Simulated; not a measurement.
# Pulling apart: (CH2)4 chain with thiolate ends, between Au (111) faces with adatoms, part 2 of 5

Wanted: the geometry, energy and conductance at each step of a pull.

DFT PBE, plane waves, PAW; relaxation of a junction, electrodes held but for their tips (the session's first sound run).

So far. Step 2 (Relaxing the junction, displacement -1.2 Å): The largest force component on a free atom ends at 0.014 eV/Å, under the limit of 0.05. 

## Step 3: Transmission between the leads, displacement -1.2 Å

This step: DFT PBE, plane waves, PAW; transmission of a junction between electrodes.

The cell is now read as a scatterer between two semi-infinite leads, named by two sites one period apart. The scattering states in its self-consistent potential are matched to the leads' states at each energy. A mesh across the current samples the surface zone of the faces.

File input.yaml:

```yaml
crystal:
  lattice:
    - [8.8246926292, 0.0, 0.0]
    - [4.4123463146, 7.6424079975, 0.0]
    - [0.0, 0.0, 22.6791582704]
  atoms:
    - { symbol: Au, position: [0.833333333, 0.833333333, 0.0] }
    - { symbol: Au, position: [0.833333333, 0.166666667, 0.0] }
    - { symbol: Au, position: [0.833333333, 0.5, 0.0] }
    - { symbol: Au, position: [0.166666667, 0.833333333, 0.0] }
    - { symbol: Au, position: [0.166666667, 0.166666667, 0.0] }
    - { symbol: Au, position: [0.166666667, 0.5, 0.0] }
    - { symbol: Au, position: [0.5, 0.833333333, 0.0] }
    - { symbol: Au, position: [0.5, 0.166666667, 0.0] }
    - { symbol: Au, position: [0.5, 0.5, 0.0] }
    - { symbol: Au, position: [0.944444444, 0.944444444, 0.105902393] }
    - { symbol: Au, position: [0.944444444, 0.277777778, 0.105902393] }
    - { symbol: Au, position: [0.944444444, 0.611111111, 0.105902393] }
    - { symbol: Au, position: [0.277777778, 0.944444444, 0.105902393] }
    - { symbol: Au, position: [0.277777778, 0.277777778, 0.105902393] }
    - { symbol: Au, position: [0.277777778, 0.611111111, 0.105902393] }
    - { symbol: Au, position: [0.611111111, 0.944444444, 0.105902393] }
    - { symbol: Au, position: [0.611111111, 0.277777778, 0.105902393] }
    - { symbol: Au, position: [0.611111111, 0.611111111, 0.105902393] }
    - { symbol: Au, position: [0.055555556, 0.055555556, 0.211804785] }
    - { symbol: Au, position: [0.055555556, 0.388888889, 0.211804785] }
    - { symbol: Au, position: [0.055555556, 0.722222222, 0.211804785] }
    - { symbol: Au, position: [0.388888889, 0.055555556, 0.211804785] }
    - { symbol: Au, position: [0.388888889, 0.388888889, 0.211804785] }
    - { symbol: Au, position: [0.388888889, 0.722222222, 0.211804785] }
    - { symbol: Au, position: [0.722222222, 0.055555556, 0.211804785] }
    - { symbol: Au, position: [0.722222222, 0.388888889, 0.211804785] }
    - { symbol: Au, position: [0.722222222, 0.722222222, 0.211804785] }
    - { symbol: Au, position: [0.4942643353, 0.5090189245, 0.307636762] }
    - { symbol: S, position: [0.513296311, 0.5323052119, 0.40657892] }
    - { symbol: C, position: [0.3129007804, 0.548994419, 0.4372521919] }
    - { symbol: C, position: [0.3106233116, 0.5783186212, 0.5036358983] }
    - { symbol: C, position: [0.1652154505, 0.5633816912, 0.5349688961] }
    - { symbol: C, position: [0.1721231087, 0.5764074506, 0.602142907] }
    - { symbol: S, position: [0.3733748813, 0.3888196662, 0.6316831676] }
    - { symbol: H, position: [0.1985463785, 0.656520563, 0.4154704674] }
    - { symbol: H, position: [0.3134942746, 0.4266674906, 0.4277702341] }
    - { symbol: H, position: [0.4373684076, 0.4806343987, 0.5224135728] }
    - { symbol: H, position: [0.2968392477, 0.7074427957, 0.5122840477] }
    - { symbol: H, position: [0.1733029817, 0.4383031172, 0.5233129169] }
    - { symbol: H, position: [0.0356339289, 0.6676184534, 0.5200613657] }
    - { symbol: H, position: [0.0611374876, 0.5734068964, 0.6228151704] }
    - { symbol: H, position: [0.1669419974, 0.698646178, 0.6150735486] }
    - { symbol: Au, position: [0.4974718177, 0.5024426447, 0.6934053784] }
    - { symbol: Au, position: [0.277777778, 0.277777778, 0.788195215] }
    - { symbol: Au, position: [0.277777778, 0.611111111, 0.788195215] }
    - { symbol: Au, position: [0.277777778, 0.944444444, 0.788195215] }
    - { symbol: Au, position: [0.611111111, 0.277777778, 0.788195215] }
    - { symbol: Au, position: [0.611111111, 0.611111111, 0.788195215] }
    - { symbol: Au, position: [0.611111111, 0.944444444, 0.788195215] }
    - { symbol: Au, position: [0.944444444, 0.277777778, 0.788195215] }
    - { symbol: Au, position: [0.944444444, 0.611111111, 0.788195215] }
    - { symbol: Au, position: [0.944444444, 0.944444444, 0.788195215] }
    - { symbol: Au, position: [0.388888889, 0.388888889, 0.894097607] }
    - { symbol: Au, position: [0.388888889, 0.722222222, 0.894097607] }
    - { symbol: Au, position: [0.388888889, 0.055555556, 0.894097607] }
    - { symbol: Au, position: [0.722222222, 0.388888889, 0.894097607] }
    - { symbol: Au, position: [0.722222222, 0.722222222, 0.894097607] }
    - { symbol: Au, position: [0.722222222, 0.055555556, 0.894097607] }
    - { symbol: Au, position: [0.055555556, 0.388888889, 0.894097607] }
    - { symbol: Au, position: [0.055555556, 0.722222222, 0.894097607] }
    - { symbol: Au, position: [0.055555556, 0.055555556, 0.894097607] }
kpoints:
  mp_grid: { grid: [4, 4, 1] }
scf:
  occupations: { method: fermi_dirac, width: 0.1 }
hamiltonian:
  xc: pbe
output:
  transmission:
    leads: [[52, 8]]
    e_range: [-0.42, 0.42]
    de: 0.035
    kmesh: [4, 4]
  write_potential: true
  write_density: true
  volumetric_format: npy
```

On the command line:

```bash
$ dft run input.yaml --threads 16 --pin off --max-ram 61440MiB --backend cuda --events-out ev --progress --plain --runs-dir out --max-vram 78GiB
```

Numbers of over 12 decimals in the logs are rounded to 6 here.

Log:

```text
[...]
Crystal: 61 atoms, lattice volume = 1529.526 Å³
Basis set: ecut = 420 eV, 29925 PW (Γ)
Bands: 558, of which v1, the nominal top of the filled ones, is band 465 counted from 1 (464 counted from 0)
Symmetry: 1 space group operations
[...]
k-points: 10 of 16 (time reversal used)
[...]
SCF iter   1: F=—  HF=-620948.977394 eV  |F-HF|=—  |Δ(HF+E_count)|=         —  Δρ=4.65e-3  dr2=7.68e0  ethr=1.77e-3  ⟨swp⟩=6.0  Hψ=21065  notcnv=0  defer=304
[...]
SCF iter   6: F=—  HF=-620948.593013 eV  |F-HF|=—  |Δ(HF+E_count)|=   5.19e-3  Δρ=1.13e-4  dr2=6.30e-4  ethr=1.86e-7  ⟨swp⟩=2.0  Hψ=7669  notcnv=0  defer=610
[...]
SCF iter   8: F=—  HF=-620948.598362 eV  |F-HF|=—  |Δ(HF+E_count)|=   1.55e-2  Δρ=1.34e-5  dr2=5.79e-6  ethr=1.03e-8  ⟨swp⟩=2.0  Hψ=7723  notcnv=0  defer=611
[...]
SCF iter  10: F=-620948.598362 eV  HF=-620948.598362 eV  |F-HF|=6.62e-8  |Δ(HF+E_count)|=   6.66e-8  Δρ=1.44e-6  dr2=8.44e-8  ethr=1.08e-11  ⟨swp⟩=15.0  Hψ=23431  notcnv=0
SCF 1 converged in 10 iterations: F = -620948.598362 eV  dr2 = 8.44e-8
[...]
transmission: 34 of 340 steps passed
transmission: 68 of 340 steps passed
[...]
transmission: 307 of 340 steps passed
[...]
SCF converged after 10 iterations
[...]
--- Transmission ---
  basis      : 595 plane waves across, 34 finite elements along
  points     : 10, standing for a mesh of 4 x 4
  on the GPU : 10 of these points
  filling    : by the input's occupations and mesh, since the crystals that have channels conduct as metals do. If one of these is a semiconductor, that mesh has misplaced its level
  energies   : 25 from -0.420000 to 0.420000 eV about the Fermi level, 0.035000 eV apart; the leads are filled to 0.000000 eV, and channels, transmission and decay are at 0.000000 eV
  crystal 0  : Au9, at the sites [52, 8], period 2.4018 Å, over 12.01 Å; its Hamiltonian steps by up to 35.7 meV: too much for a lead, lay more layers or, if its atoms are ordered, name the step of that order
    offset         : up to 0.0000 Å between an atom of the period and one for which it stands
    filled         : 50.3 meV under the level at which it is neutral
    channels       : 7.437500e0 a spin
    conductance    : 8.7794e14 S/m² at 300 K; may be off by some 0.0 % by where its bands' edges are placed, 11.7 % from the k-mesh, 0.1 % from the distance to neutral
  junction   : crystal 0 to crystal 0, 0.50 to 20.78 Å
    transmission   : 2.865318e-3 a spin
    conductance    : 3.1389e11 S/m² at 300 K (2.9975e11 on every other point, 3.1046e11 on every other energy)
    error estimate : 1.1 % from the energy spacing and 34.5 % from band edges of the leads and from resonances (wavevectors taken as independent; lower de), 8.7 % from the k-mesh, 89.9 % from the steps of its leads' Hamiltonians or their offsets (lay more layers), 20.9 % from the distance to neutral
    resistance     : 3.1847e0 Ω µm² beyond half of each lead's own
```

Elapsed: 2.2 min, on 1 × NVIDIA GB200 with 16 threads of Arm Neoverse V2, shared host; peak memory 9.3 GiB.

Reading the cycles: dr2 is the Hartree energy of the density residual (eV), the measure of convergence; HF is the Harris–Foulkes estimate of the energy, which meets the free energy F at convergence.

Numbers from this step:

| Property | Result |
| --- | --- |
| energy at zero smearing | -620948.2886 eV |
| transmission at the Fermi level | 0.002865 |
| step of the lead's Hamiltonian | 35.7 meV |
| conductance | 0.002732 G₀ |
| conductance of the bulk lead, a 3×3 cell, mean over the mesh | 7.642 G₀ |
| channels of the bulk lead, one spin, mean over the mesh | 7.438 |

Table of transmission, one spin by energy, zero at the Fermi level:

```csv
energy (eV),"transmission, one spin"
-0.420,0.0797
-0.315,0.0337
-0.245,0.0142
-0.140,0.00583
-0.105,0.00653
-0.035,0.00299
0.000,0.00286
0.035,0.00255
0.140,0.00150
0.245,0.00108
0.315,0.00111
0.420,0.00334
```

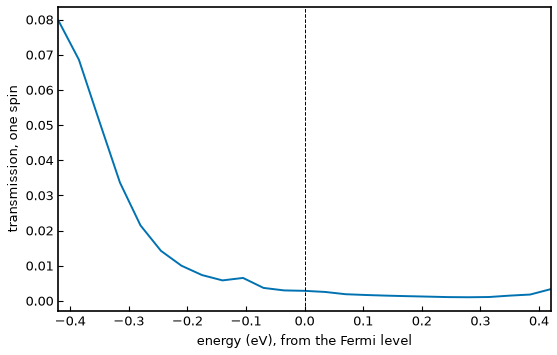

Transmission, one spin, plotted against energy.

The open channels of the lead, one spin by energy, zero at the Fermi level:

```csv
energy (eV),"open channels of the lead, one spin"
-0.420,5.81
-0.315,6.56
-0.245,7.69
-0.140,7.69
-0.035,7.69
0.000,7.44
0.035,7.44
0.140,7.69
0.245,7.69
0.315,7.31
0.420,7.31
```

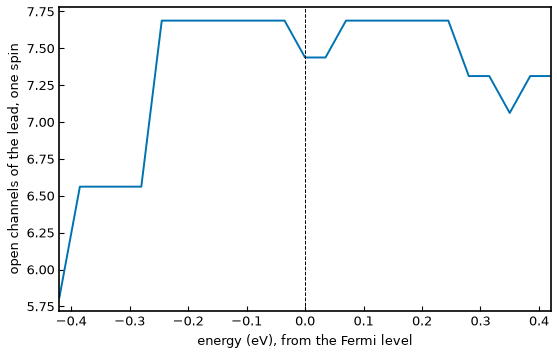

Open channels of the lead, one spin, plotted against energy.

The planar mean of the electrostatic potential energy, less the Fermi level oscillates, so the rows of the table below give means over windows of 2.48 Å about each position, cut where the curve ends. Its maxima inside the range that stand out by 2 % of the span (Å: eV): 1.3: 0.845, 3.5: 0.907, 8.2: 4.85, 10.6: 4.63, 12.9: 4.6, 14.9: 3.28, 19.0: 0.891, 21.5: 0.869. Its minima: 2.4: -16.2, 4.7: -15.7, 9.6: 2.38, 11.8: 2.06, 14.0: 2.12, 17.9: -16.0, 20.3: -16.2.

Table of planar mean of the electrostatic potential energy, less the Fermi level by z; means over each step:

```csv
z (Å),"planar mean of the electrostatic potential energy, less the Fermi level (eV)"
1.24,-8.05
3.72,-7.98
6.20,-0.830
8.68,3.73
11.16,3.46
13.64,3.36
16.12,1.43
18.60,-7.81
21.08,-7.88
```

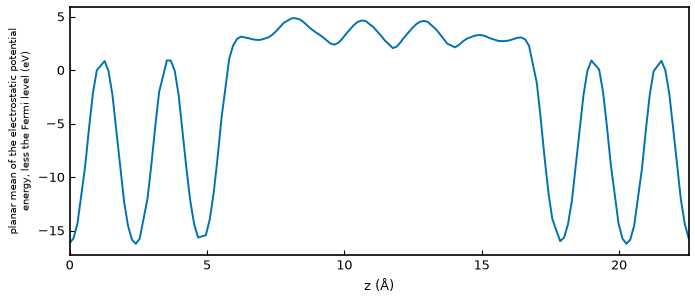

Planar mean of the electrostatic potential energy, less the Fermi level, plotted against z.

By hand: the program gives 3.1389 × 10^11 S/m² over the cell's cross-section of 67.44 Å² = 6.744 × 10^-19 m², so one cell conducts 2.117 × 10^-7 S. Divided by G0 = 2e²/h = 7.748 × 10^-5 S this is 0.00273 G0, a resistance of 4724 kΩ.

The conductance is 0.00273 G₀. This chain holds gauche bonds, so it is not the stretched conformer. The lead's Hamiltonian steps by 35.7 meV, which the program calls too much for a lead. The largest term of the program's error estimate is 90 %, from the steps of its leads' Hamiltonians or their offsets.

## Step 4: Relaxation of the scattering region, displacement -0.6 Å

This step: DFT PBE, plane waves, PAW; relaxation of a junction, electrodes held but for their tips.

The electrodes are moved to a displacement of -0.6 Å, starting from the last relaxed geometry, with the added length put in thirds behind each tip atom and into one gap between the tips; the free atoms then relax.

The cell differs from the one that the last finished run ended in (c 22.679 → 23.279 Å).

File input.yaml:

```yaml
crystal:
  lattice:
    - [8.8246926292, 0.0, 0.0]
    - [4.4123463146, 7.6424079975, 0.0]
    - [0.0, 0.0, 23.2791582704]
  atoms:
    - { symbol: Au, position: [0.833333333, 0.833333333, 0.0] }
    - { symbol: Au, position: [0.833333333, 0.166666667, 0.0] }
    - { symbol: Au, position: [0.833333333, 0.5, 0.0] }
    - { symbol: Au, position: [0.166666667, 0.833333333, 0.0] }
    - { symbol: Au, position: [0.166666667, 0.166666667, 0.0] }
    - { symbol: Au, position: [0.166666667, 0.5, 0.0] }
    - { symbol: Au, position: [0.5, 0.833333333, 0.0] }
    - { symbol: Au, position: [0.5, 0.166666667, 0.0] }
    - { symbol: Au, position: [0.5, 0.5, 0.0] }
    - { symbol: Au, position: [0.944444444, 0.944444444, 0.103172851] }
    - { symbol: Au, position: [0.944444444, 0.277777778, 0.103172851] }
    - { symbol: Au, position: [0.944444444, 0.611111111, 0.103172851] }
    - { symbol: Au, position: [0.277777778, 0.944444444, 0.103172851] }
    - { symbol: Au, position: [0.277777778, 0.277777778, 0.103172851] }
    - { symbol: Au, position: [0.277777778, 0.611111111, 0.103172851] }
    - { symbol: Au, position: [0.611111111, 0.944444444, 0.103172851] }
    - { symbol: Au, position: [0.611111111, 0.277777778, 0.103172851] }
    - { symbol: Au, position: [0.611111111, 0.611111111, 0.103172851] }
    - { symbol: Au, position: [0.055555556, 0.055555556, 0.206345701] }
    - { symbol: Au, position: [0.055555556, 0.388888889, 0.206345701] }
    - { symbol: Au, position: [0.055555556, 0.722222222, 0.206345701] }
    - { symbol: Au, position: [0.388888889, 0.055555556, 0.206345701] }
    - { symbol: Au, position: [0.388888889, 0.388888889, 0.206345701] }
    - { symbol: Au, position: [0.388888889, 0.722222222, 0.206345701] }
    - { symbol: Au, position: [0.722222222, 0.055555556, 0.206345701] }
    - { symbol: Au, position: [0.722222222, 0.388888889, 0.206345701] }
    - { symbol: Au, position: [0.722222222, 0.722222222, 0.206345701] }
    - { symbol: Au, position: [0.494264335, 0.509018924, 0.308299069] }
    - { symbol: S, position: [0.513296311, 0.532305212, 0.404691079] }
    - { symbol: C, position: [0.31290078, 0.548994419, 0.44316515] }
    - { symbol: C, position: [0.310623312, 0.578318621, 0.507837874] }
    - { symbol: C, position: [0.165215451, 0.563381691, 0.538363291] }
    - { symbol: C, position: [0.172123109, 0.576407451, 0.603805951] }
    - { symbol: S, position: [0.373374881, 0.388819666, 0.632584837] }
    - { symbol: H, position: [0.198546378, 0.656520563, 0.413353454] }
    - { symbol: H, position: [0.313494275, 0.426667491, 0.433927581] }
    - { symbol: H, position: [0.437368408, 0.480634399, 0.52613157] }
    - { symbol: H, position: [0.296839248, 0.707442796, 0.516263125] }
    - { symbol: H, position: [0.173302982, 0.438303117, 0.527007735] }
    - { symbol: H, position: [0.035633929, 0.667618453, 0.523839989] }
    - { symbol: H, position: [0.061137488, 0.573406896, 0.623945404] }
    - { symbol: H, position: [0.166941997, 0.698646178, 0.616403316] }
    - { symbol: Au, position: [0.497471818, 0.502442645, 0.692716211] }
    - { symbol: Au, position: [0.277777778, 0.277777778, 0.793654299] }
    - { symbol: Au, position: [0.277777778, 0.611111111, 0.793654299] }
    - { symbol: Au, position: [0.277777778, 0.944444444, 0.793654299] }
    - { symbol: Au, position: [0.611111111, 0.277777778, 0.793654299] }
    - { symbol: Au, position: [0.611111111, 0.611111111, 0.793654299] }
    - { symbol: Au, position: [0.611111111, 0.944444444, 0.793654299] }
    - { symbol: Au, position: [0.944444444, 0.277777778, 0.793654299] }
    - { symbol: Au, position: [0.944444444, 0.611111111, 0.793654299] }
    - { symbol: Au, position: [0.944444444, 0.944444444, 0.793654299] }
    - { symbol: Au, position: [0.388888889, 0.388888889, 0.896827149] }
    - { symbol: Au, position: [0.388888889, 0.722222222, 0.896827149] }
    - { symbol: Au, position: [0.388888889, 0.055555556, 0.896827149] }
    - { symbol: Au, position: [0.722222222, 0.388888889, 0.896827149] }
    - { symbol: Au, position: [0.722222222, 0.722222222, 0.896827149] }
    - { symbol: Au, position: [0.722222222, 0.055555556, 0.896827149] }
    - { symbol: Au, position: [0.055555556, 0.388888889, 0.896827149] }
    - { symbol: Au, position: [0.055555556, 0.722222222, 0.896827149] }
    - { symbol: Au, position: [0.055555556, 0.055555556, 0.896827149] }
kpoints:
  mp_grid: { grid: [2, 2, 1] }
scf:
  occupations: { method: fermi_dirac, width: 0.1 }
hamiltonian:
  xc: pbe
relax:
  constraints:
    - { sites: [0, 1, 2, 3, 4, 5, 6, 7, 8, 9, 10, 11, 12, 13, 14, 15, 16, 17, 18, 19, 20, 21, 22, 23, 24, 25, 26, 43, 44, 45, 46, 47, 48, 49, 50, 51, 52, 53, 54, 55, 56, 57, 58, 59, 60] }
  f_tol: 0.05
  max_steps: 45
```

Log:

```text
[...]
Crystal: 61 atoms, lattice volume = 1569.991 Å³
Basis set: ecut = 420 eV, 30635 PW (Γ), exchange–correlation on 120×120×320 points (8 copies of the dense FFT grid, shifted against one another)
Bands: 558, of which v1, the nominal top of the filled ones, is band 465 counted from 1 (464 counted from 0)
Symmetry: 1 space group operations
[...]
k-points: 4
[...]
- { symbol: H, position: [0.457267, 0.533886, 0.508186] }
    - { symbol: H, position: [0.304666, 0.754029, 0.492453] }
    - { symbol: H, position: [0.200932, 0.477730, 0.521728] }
    - { symbol: H, position: [0.058037, 0.706370, 0.518146] }
    - { symbol: H, position: [0.125129, 0.617148, 0.619512] }
    - { symbol: H, position: [0.222510, 0.745310, 0.601130] }
[...]
- { symbol: Au, position: [0.722222, 0.055555556, 0.896827] }
    - { symbol: Au, position: [0.055556, 0.388889, 0.896827] }
    - { symbol: Au, position: [0.055556, 0.722222, 0.896827] }
    - { symbol: Au, position: [0.055556, 0.055555556, 0.896827] }
[key lines of the parts left out:]
SCF converged after 7 iterations
```

It took 15 s on 1 × NVIDIA GB200 with 16 threads; peak memory 1.7 GiB.

Relaxation path:

```csv
step,energy less that of the first step (eV),largest force component (eV/Å)
1,0.0000,2.4380
2,-0.3640,1.1390
3,-0.5027,0.4235
4,-0.5444,0.1873
5,-0.5711,0.1332
6,-0.5819,0.1250
7,-0.5871,0.0508
8,-0.5893,0.0621
9,-0.5909,0.0856
10,-0.5925,0.0435
11,-0.5925,0.0436
12,-0.5939,0.0391
13,-0.5948,0.0369
14,-0.5954,0.0290
```

The atoms that moved most (Å):

```csv
atom,dx,dy,dz,length
S34,0.802,0.368,-0.457,0.994
H42,0.696,0.357,-0.356,0.859
H41,0.758,0.334,-0.103,0.835
C33,0.666,0.347,-0.260,0.795
H38,0.275,0.356,-0.554,0.714
H37,0.411,0.407,-0.418,0.713
C31,0.315,0.321,-0.402,0.603
C32,0.428,0.318,-0.219,0.576
```

By hand: the energy changes by -0.0905 eV over 0.60 Å, a mean force of -0.151 eV/Å × 1.602 = -0.24 nN, on the relaxations' thin mesh.

The largest force component on a free atom ends at 0.029 eV/Å, under the limit of 0.05. 

[end of part 2 of 5]

[Logs are printed without paths, hosts, clocks, repeated set-up lines and the standing remarks that a program may print on its own settings, such as how far it seeks lower states.]

[Hosts, paths, dates, database ids (printed as entryN), source tags and the programs' standing remarks are cut or masked in the printed files.]
